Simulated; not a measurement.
# Run report: B, geometry relaxation (part 1 of 2)

- system: B (P4/mmm, 3 atoms in the cell)
- method: DFT, PBE, plane waves, PAW, no spin polarisation

The structure was made by a generator, so it may or may not be a known phase.

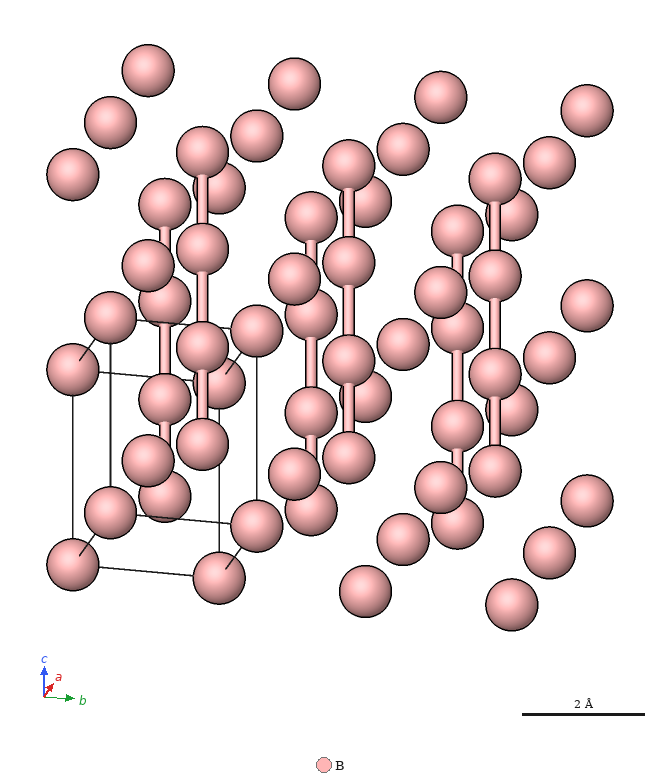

**Figure 1.** The input geometry (ball-and-stick view of the cell of the calculation, repeated 2 × 3 × 2, seen at an oblique angle).

### Results in brief

```json
{"quantity": "outcome", "value": "converged"}
{"quantity": "space group (tolerance 0.01 Å)", "value": "P4/mmm (123)"}
{"quantity": "electrons treated", "value": "9"}
{"quantity": "free energy", "value": "−464.4190 eV"}
{"quantity": "Fermi energy", "value": "10.366 eV"}
{"quantity": "gap on the k-point mesh", "value": "none (metallic)"}
{"quantity": "pressure", "value": "0.00 GPa"}
{"quantity": "final volume", "value": "20.86 Å³"}
{"quantity": "largest force (length of the vector) at the end", "value": "under 0.001 eV/Å"}
{"quantity": "final cell", "value": "a = 2.448 Å, b = 2.448 Å, c = 3.483 Å, α = 90.00°, β = 90.00°, γ = 90.00°"}
{"quantity": "hardware", "value": "1 thread of Arm Neoverse N1, 16 GiB of memory available, shared host"}
{"quantity": "wall time", "value": "84 s"}
{"quantity": "peak memory", "value": "0.35 GiB"}
```

### Notes

Settings chosen away from the usual ones: hamiltonian.pseudopotentials set to {"kind": "paw", "source": "dft"}; scf.occupations.width removed; scf.occupations.method set to tetrahedron_uncorrected (from gaussian). These settings are looser than, or depart from, a standard set-up, so the numbers are not reference values for this system. Notes on the run: the cutoff is below the recommended one.

### The input
```yaml
crystal:
  lattice:
    - [2.4820172821, 0.0, 0.0]
    - [0.0, 2.4820172821, 0.0]
    - [0.0, 0.0, 3.4286219894]
  atoms:
    - { symbol: B, position: [0.5, 0.5, 0.251784666] }
    - { symbol: B, position: [0.5, 0.5, 0.748215334] }
    - { symbol: B, position: [0.0, 0.0, 0.0] }
basis:
  ecutwfc: 420
kpoints:
  mp_grid: { grid: [18, 18, 14] }
hamiltonian:
  xc: pbe
  pseudopotentials: { kind: paw, source: dft }
scf:
  occupations: { method: tetrahedron_uncorrected }
output:
  forces: true
  eigenvalues: true
  stress: true
relax:
  adjacent_minimum: "off"
  f_tol: 0.01
  max_steps: 80
  cell: { stress_tol: 0.05 }
```

Run as:
```bash
dft run input.yaml --threads 1 --pin off --max-ram 2560MiB --backend cpu --events-out ev --progress --plain --runs-dir out
```

### What the program printed
```
Warning: relax: with tetrahedron occupations the Hellmann–Feynman forces and the energy need not agree along the walk (scf.occupations.method in the input reference, under Limitations); prefer a smearing scheme for the relaxation and re-run the relaxed geometry with tetrahedron occupations for the final energies/DOS
Warning: basis.ecutwfc = 420 eV is below the records' recommended 710 eV, and the density's cutoff is lower with it unless basis.ecutrho_ratio is high enough to keep the records' density cutoff: compare with a run at a higher cutoff
Engine: dft, aarch64-unknown-linux-gnu
Pseudopotentials: kind: paw
Pseudopotential: B, paw, valence charge 3, recommended cutoff 710 eV (normal), B.paw
Functional definition: PBE
  parameter kappa = 0.804
  parameter beta = 0.06672455060314922
  exchange = pbe_x(kappa = kappa, mu = beta*pi^2/3)
  correlation = pbe_c(beta = beta)
Crystal: 3 atoms, lattice volume = 21.122 Å³
Basis set: ecut = 420 eV, 395 PW (Γ), exchange–correlation on 36×36×48 points (8 copies of the dense FFT grid, shifted against one another)
Bands: 9, of which v1, the nominal top of the filled ones, is band 5 counted from 1 (4 counted from 0)
Symmetry: 16 space group operations
Space group: P4/mmm (ITA 123), of the structure as read, at distance tolerance 2.8e-5 Å
k-points: 440 of 4536
Non-local potential: B, projectors of the file, l = 0: 3, l = 1: 2
PAW form: soft (Blöchl's): semilocal exchange-correlation on the pseudo side does not see the compensation charge
PAW one-centre angular grid: B, 110 points (default); XC on 64 Gauss nodes
Initial density: superposition of atomic densities (chi_scale 0.1, normalization cell)
Initial wavefunctions: pseudopotential atomic-orbital guess
Functional: x = pbe(κ = 0.804, μ = 0.2195149727645171), c = pbe(β = 0.06672455060314922)
SCF iter   1: F=—  HF=-464.669243 eV  |F-HF|=—  |Δ(HF+E_count)|=         —  Δρ=6.38e-2  dr2=7.12e-1  ethr=3.10e-3  ⟨swp⟩=6.2  Hψ=28880  notcnv=0
preconditioner: auto → none  [metal: no gap  n_scr=2 (ndim 8)  ℏωp=24.2 eV  f_vac=0.000  sad-step TF]
SCF iter   2: F=—  HF=-464.494993 eV  |F-HF|=—  |Δ(HF+E_count)|=   1.74e-1  Δρ=3.75e-2  dr2=2.59e-1  ethr=3.10e-3  ⟨swp⟩=2.0  Hψ=8534  notcnv=0  defer=40
SCF iter   3: F=—  HF=-464.408075 eV  |F-HF|=—  |Δ(HF+E_count)|=   8.69e-2  Δρ=6.13e-3  dr2=1.37e-2  ethr=2.88e-3  ⟨swp⟩=2.8  Hψ=7465  notcnv=0  defer=50
SCF iter   4: F=—  HF=-464.403843 eV  |F-HF|=—  |Δ(HF+E_count)|=   4.23e-3  Δρ=1.58e-3  dr2=4.36e-4  ethr=1.53e-4  ⟨swp⟩=2.3  Hψ=8079  notcnv=0  defer=119
SCF iter   5: F=—  HF=-464.403895 eV  |F-HF|=—  |Δ(HF+E_count)|=   5.21e-5  Δρ=2.00e-4  dr2=4.17e-6  ethr=4.84e-6  ⟨swp⟩=2.7  Hψ=8298  notcnv=0  defer=121
SCF iter   6: F=—  HF=-464.403328 eV  |F-HF|=—  |Δ(HF+E_count)|=   5.68e-4  Δρ=3.82e-5  dr2=1.74e-7  ethr=4.64e-8  ⟨swp⟩=2.2  Hψ=7453  notcnv=0  defer=121
SCF iter   7: F=-464.403328 eV  HF=-464.403328 eV  |F-HF|=3.84e-10  |Δ(HF+E_count)|=   1.17e-7  Δρ=7.97e-6  dr2=1.04e-8  ethr=1.11e-9  ⟨swp⟩=4.8  Hψ=12647  notcnv=0
SCF 1 converged in 7 iterations: F = -464.403328 eV  dr2 = 1.04e-8
  greatest PAW one-centre occupation: 0.245 electrons in one spin orbital (limit 2), on the B atom at site 1 (counted from 0), in its partial waves of l = 0
relax step   1: F+E_penalty+E_count = -464.40332765 eV  Δ(F+E_penalty+E_count) = +0.000e0 eV  max|allowed force component| = 2.424e-1 eV/Å  Δτ_max = 0.0000 Å  P = -0.419 GPa  Ω = 21.122 Å³  (7 SCF iters, dr2 threshold 1.00e-7 eV, accepted)
Crystal: 3 atoms, lattice volume = 21.034 Å³
Initial density: handed on by an earlier stage of this run
Initial wavefunctions: those handed on with the density
iter 1 solved again at ethr=4.35e-6 eV; its pass at ethr=3.10e-3 eV (dr2=3.92e-4 eV) is discarded
SCF iter   1: F=—  HF=-464.412344 eV  |F-HF|=—  |Δ(HF+E_count)|=         —  Δρ=1.53e-3  dr2=4.35e-4  ethr=4.35e-6  ⟨swp⟩=2.5  Hψ=36820  notcnv=0
preconditioner: auto → none  [metal: no gap  n_scr=2 (ndim 8)  ℏωp=24.3 eV  f_vac=0.000]
SCF iter   2: F=—  HF=-464.412196 eV  |F-HF|=—  |Δ(HF+E_count)|=   1.48e-4  Δρ=4.75e-4  dr2=2.75e-5  ethr=4.35e-6  ⟨swp⟩=2.8  Hψ=7551  notcnv=0
SCF iter   3: F=—  HF=-464.411655 eV  |F-HF|=—  |Δ(HF+E_count)|=   5.41e-4  Δρ=1.31e-4  dr2=2.01e-6  ethr=3.05e-7  ⟨swp⟩=2.6  Hψ=6642  notcnv=0
SCF iter   4: F=-464.411655 eV  HF=-464.411655 eV  |F-HF|=2.06e-7  |Δ(HF+E_count)|=   2.98e-7  Δρ=2.93e-5  dr2=2.76e-7  ethr=3.33e-9  ⟨swp⟩=4.9  Hψ=13092  notcnv=0
SCF 2 converged in 4 iterations: F = -464.411655 eV  dr2 = 2.76e-7
relax step   2: F+E_penalty+E_count = -464.41165481 eV  Δ(F+E_penalty+E_count) = -8.327e-3 eV  max|allowed force component| = 1.975e-1 eV/Å  Δτ_max = 0.0029 Å  P = -0.162 GPa  Ω = 21.034 Å³  energy of the carried Pulay correction = +2.753e-3 eV  (4 SCF iters, dr2 threshold 3.00e-7 eV, accepted)
Crystal: 3 atoms, lattice volume = 20.904 Å³
Basis set: ecut = 420 eV, 387 PW (Γ), exchange–correlation on 36×36×48 points (8 copies of the dense FFT grid, shifted against one another)
iter 1 solved again at ethr=2.42e-5 eV; its pass at ethr=3.10e-3 eV (dr2=2.18e-3 eV) is discarded
SCF iter   1: F=—  HF=-464.420619 eV  |F-HF|=—  |Δ(HF+E_count)|=         —  Δρ=3.32e-3  dr2=2.34e-3  ethr=2.42e-5  ⟨swp⟩=2.2  Hψ=34688  notcnv=0
preconditioner: auto → none  [metal: no gap  n_scr=2 (ndim 8)  ℏωp=24.4 eV  f_vac=0.000]
SCF iter   2: F=—  HF=-464.419795 eV  |F-HF|=—  |Δ(HF+E_count)|=   8.25e-4  Δρ=1.02e-3  dr2=1.46e-4  ethr=2.42e-5  ⟨swp⟩=2.8  Hψ=7414  notcnv=0
SCF iter   3: F=—  HF=-464.419287 eV  |F-HF|=—  |Δ(HF+E_count)|=   5.08e-4  Δρ=3.64e-4  dr2=1.86e-5  ethr=1.62e-6  ⟨swp⟩=2.6  Hψ=7552  notcnv=0
SCF iter   4: F=—  HF=-464.419284 eV  |F-HF|=—  |Δ(HF+E_count)|=   2.21e-6  Δρ=1.08e-4  dr2=1.38e-6  ethr=2.06e-7  ⟨swp⟩=2.6  Hψ=7218  notcnv=0
SCF iter   5: F=-464.419284 eV  HF=-464.419284 eV  |F-HF|=6.49e-9  |Δ(HF+E_count)|=   1.06e-7  Δρ=1.39e-5  dr2=1.47e-8  ethr=3.33e-9  ⟨swp⟩=4.3  Hψ=12177  notcnv=0
SCF 3 converged in 5 iterations: F = -464.419284 eV  dr2 = 1.47e-8
relax step   3: F+E_penalty+E_count = -464.41928449 eV  Δ(F+E_penalty+E_count) = -7.630e-3 eV  max|allowed force component| = 6.735e-2 eV/Å  Δτ_max = 0.0085 Å  P = +0.231 GPa  Ω = 20.904 Å³  energy of the carried Pulay correction = +6.833e-3 eV  (5 SCF iters, dr2 threshold 3.00e-7 eV, accepted)
Crystal: 3 atoms, lattice volume = 20.937 Å³
iter 1 solved again at ethr=2.17e-6 eV; its pass at ethr=3.10e-3 eV (dr2=1.96e-4 eV) is discarded
SCF iter   1: F=—  HF=-464.418915 eV  |F-HF|=—  |Δ(HF+E_count)|=         —  Δρ=9.85e-4  dr2=2.10e-4  ethr=2.17e-6  ⟨swp⟩=2.6  Hψ=33449  notcnv=0
SCF iter   2: F=—  HF=-464.418370 eV  |F-HF|=—  |Δ(HF+E_count)|=   5.45e-4  Δρ=3.45e-4  dr2=2.06e-5  ethr=2.17e-6  ⟨swp⟩=2.2  Hψ=7354  notcnv=0
SCF iter   3: F=—  HF=-464.418365 eV  |F-HF|=—  |Δ(HF+E_count)|=   5.28e-6  Δρ=1.49e-4  dr2=2.43e-6  ethr=2.28e-7  ⟨swp⟩=2.3  Hψ=7224  notcnv=0
SCF iter   4: F=—  HF=-464.418365 eV  |F-HF|=—  |Δ(HF+E_count)|=   4.35e-7  Δρ=6.47e-5  dr2=4.66e-7  ethr=3.33e-9  ⟨swp⟩=4.4  Hψ=12190  notcnv=0
SCF iter   5: F=-464.418364 eV  HF=-464.418364 eV  |F-HF|=7.37e-9  |Δ(HF+E_count)|=   1.04e-7  Δρ=1.42e-5  dr2=2.21e-8  ethr=3.33e-9  ⟨swp⟩=4.0  Hψ=11676  notcnv=0
SCF 4 converged in 5 iterations: F = -464.418364 eV  dr2 = 2.21e-8
  greatest PAW one-centre occupation: 0.244 electrons in one spin orbital (limit 2), on the B atom at site 1 (counted from 0), in its partial waves of l = 0
relax step   4: F+E_penalty+E_count = -464.41836440 eV  Δ(F+E_penalty+E_count) = +9.201e-4 eV  max|allowed force component| = 4.064e-2 eV/Å  Δτ_max = 0.0016 Å  P = -0.395 GPa  Ω = 20.937 Å³  energy of the carried Pulay correction = +5.803e-3 eV  (5 SCF iters, dr2 threshold 3.00e-7 eV, accepted)
Crystal: 3 atoms, lattice volume = 20.902 Å³
iter 1 solved again at ethr=3.52e-7 eV; its pass at ethr=3.10e-3 eV (dr2=3.17e-5 eV) is discarded
SCF iter   1: F=—  HF=-464.420061 eV  |F-HF|=—  |Δ(HF+E_count)|=         —  Δρ=3.96e-4  dr2=3.32e-5  ethr=3.52e-7  ⟨swp⟩=2.0  Hψ=32452  notcnv=0
SCF iter   2: F=—  HF=-464.419574 eV  |F-HF|=—  |Δ(HF+E_count)|=   4.87e-4  Δρ=1.45e-4  dr2=3.74e-6  ethr=3.52e-7  ⟨swp⟩=2.5  Hψ=7388  notcnv=0
SCF iter   3: F=—  HF=-464.419573 eV  |F-HF|=—  |Δ(HF+E_count)|=   1.02e-6  Δρ=5.63e-5  dr2=4.44e-7  ethr=4.15e-8  ⟨swp⟩=2.4  Hψ=7240  notcnv=0
SCF iter   4: F=-464.419573 eV  HF=-464.419573 eV  |F-HF|=4.79e-10  |Δ(HF+E_count)|=   1.13e-7  Δρ=5.88e-6  dr2=3.08e-9  ethr=3.33e-9  ⟨swp⟩=4.1  Hψ=11888  notcnv=0
SCF 5 converged in 4 iterations: F = -464.419573 eV  dr2 = 3.08e-9
relax step   5: F+E_penalty+E_count = -464.41957268 eV  Δ(F+E_penalty+E_count) = -1.208e-3 eV  max|allowed force component| = 1.358e-4 eV/Å  Δτ_max = 0.0008 Å  P = +0.030 GPa  Ω = 20.902 Å³  energy of the carried Pulay correction = +6.923e-3 eV  (4 SCF iters, dr2 threshold 3.00e-7 eV, accepted)
Initial wavefunctions: pseudopotential atomic-orbital guess (no wavefunctions were taken with the density)
iter 1 solved again at ethr=2.02e-7 eV; its pass at ethr=3.10e-3 eV (dr2=1.82e-5 eV) is discarded
SCF iter   1: F=—  HF=-464.418426 eV  |F-HF|=—  |Δ(HF+E_count)|=         —  Δρ=2.23e-4  dr2=1.00e-6  ethr=2.02e-7  ⟨swp⟩=3.0  Hψ=42802  notcnv=0
SCF iter   2: F=—  HF=-464.417948 eV  |F-HF|=—  |Δ(HF+E_count)|=   4.78e-4  Δρ=1.11e-4  dr2=2.44e-7  ethr=1.11e-8  ⟨swp⟩=2.6  Hψ=7642  notcnv=0
SCF iter   3: F=—  HF=-464.417949 eV  |F-HF|=—  |Δ(HF+E_count)|=   1.55e-6  Δρ=1.20e-5  dr2=1.91e-8  ethr=2.71e-9  ⟨swp⟩=2.4  Hψ=7618  notcnv=0
SCF iter   4: F=—  HF=-464.417949 eV  |F-HF|=—  |Δ(HF+E_count)|=   3.12e-9  Δρ=4.02e-6  dr2=1.61e-9  ethr=2.12e-10  ⟨swp⟩=2.5  Hψ=7647  notcnv=0
SCF iter   5: F=—  HF=-464.417949 eV  |F-HF|=—  |Δ(HF+E_count)|=  7.65e-11  Δρ=2.40e-6  dr2=4.03e-10  ethr=1.79e-11  ⟨swp⟩=2.7  Hψ=6811  notcnv=0
SCF iter   6: F=—  HF=-464.417949 eV  |F-HF|=—  |Δ(HF+E_count)|=  1.69e-10  Δρ=8.16e-7  dr2=6.31e-11  ethr=4.48e-12  ⟨swp⟩=2.7  Hψ=7731  notcnv=0
SCF iter   7: F=-464.417949 eV  HF=-464.417949 eV  |F-HF|=4.55e-13  |Δ(HF+E_count)|=  1.03e-11  Δρ=1.02e-7  dr2=1.04e-12  ethr=1.00e-12  ⟨swp⟩=5.3  Hψ=14263  notcnv=0
SCF 6 converged in 7 iterations: F = -464.417949 eV  dr2 = 1.04e-12
relax step   6: F+E_penalty+E_count = -464.41794936 eV  Δ(F+E_penalty+E_count) = +1.623e-3 eV  max|allowed force component| = 2.987e-3 eV/Å  Δτ_max = 0.0000 Å  P = +0.067 GPa  Ω = 20.902 Å³  stress off target by 1.95e0 GPa  SCF on the basis re-selected at this cell (its energy is not comparable with the rows above)  (7 SCF iters)
basis re-selected at this cell: Δ(F+E_penalty+E_count) = +1.623e-3 eV, ΔP = +0.036 GPa vs the last step (what re-selecting the basis moved, of the pressure what is left beyond the Pulay correction that the steps carried, after the strain that the cell walked since its last selection, with what the two solves' SCF thresholds leave and, on support functions, any second-order correction that the steps lacked; it is no measure of the basis error at this ecutwfc). This SCF's stress stands 1.95e0 GPa from its target on what of the cell is left free (relax.cell.stress_tol is 5.00e-2 GPa) and its largest allowed force component is 2.99e-3 eV/Å (relax.f_tol is 1.00e-2 eV/Å): not within both, so this SCF does not close the relaxation
Crystal: 3 atoms, lattice volume = 20.854 Å³
iter 1 solved again at ethr=2.59e-6 eV; its pass at ethr=3.10e-3 eV (dr2=2.33e-4 eV) is discarded
SCF iter   1: F=—  HF=-464.419498 eV  |F-HF|=—  |Δ(HF+E_count)|=         —  Δρ=1.20e-3  dr2=2.58e-4  ethr=2.59e-6  ⟨swp⟩=2.5  Hψ=36238  notcnv=0
SCF iter   2: F=—  HF=-464.418958 eV  |F-HF|=—  |Δ(HF+E_count)|=   5.39e-4  Δρ=3.97e-4  dr2=1.95e-5  ethr=2.59e-6  ⟨swp⟩=2.3  Hψ=7541  notcnv=0
SCF iter   3: F=—  HF=-464.418956 eV  |F-HF|=—  |Δ(HF+E_count)|=   2.21e-6  Δρ=1.36e-4  dr2=2.69e-6  ethr=2.17e-7  ⟨swp⟩=2.9  Hψ=7395  notcnv=0
SCF iter   4: F=-464.418956 eV  HF=-464.418956 eV  |F-HF|=5.20e-8  |Δ(HF+E_count)|=   2.14e-7  Δρ=4.19e-5  dr2=2.41e-7  ethr=3.33e-9  ⟨swp⟩=3.1  Hψ=17097  notcnv=0
SCF 7 converged in 4 iterations: F = -464.418956 eV  dr2 = 2.41e-7
relax step   7: F+E_penalty+E_count = -464.41895589 eV  Δ(F+E_penalty+E_count) = -1.007e-3 eV  max|allowed force component| = 4.206e-3 eV/Å  Δτ_max = 0.0016 Å  P = +0.040 GPa  Ω = 20.854 Å³  energy of the carried Pulay correction = +1.155e-4 eV  (4 SCF iters, dr2 threshold 3.00e-7 eV, accepted)
Crystal: 3 atoms, lattice volume = 20.861 Å³
iter 1 solved again at ethr=1.38e-8 eV; its pass at ethr=3.10e-3 eV (dr2=1.25e-6 eV) is discarded
SCF iter   1: F=—  HF=-464.419297 eV  |F-HF|=—  |Δ(HF+E_count)|=         —  Δρ=6.61e-5  dr2=1.29e-6  ethr=1.38e-8  ⟨swp⟩=3.2  Hψ=35296  notcnv=0
SCF iter   2: F=—  HF=-464.418839 eV  |F-HF|=—  |Δ(HF+E_count)|=   4.58e-4  Δρ=1.91e-5  dr2=9.07e-8  ethr=1.38e-8  ⟨swp⟩=2.3  Hψ=8007  notcnv=0
SCF iter   3: F=-464.418839 eV  HF=-464.418839 eV  |F-HF|=1.12e-9  |Δ(HF+E_count)|=   2.56e-8  Δρ=8.43e-6  dr2=6.39e-9  ethr=3.12e-10  ⟨swp⟩=4.8  Hψ=12677  notcnv=0
SCF 8 converged in 3 iterations: F = -464.418839 eV  dr2 = 6.39e-9
```
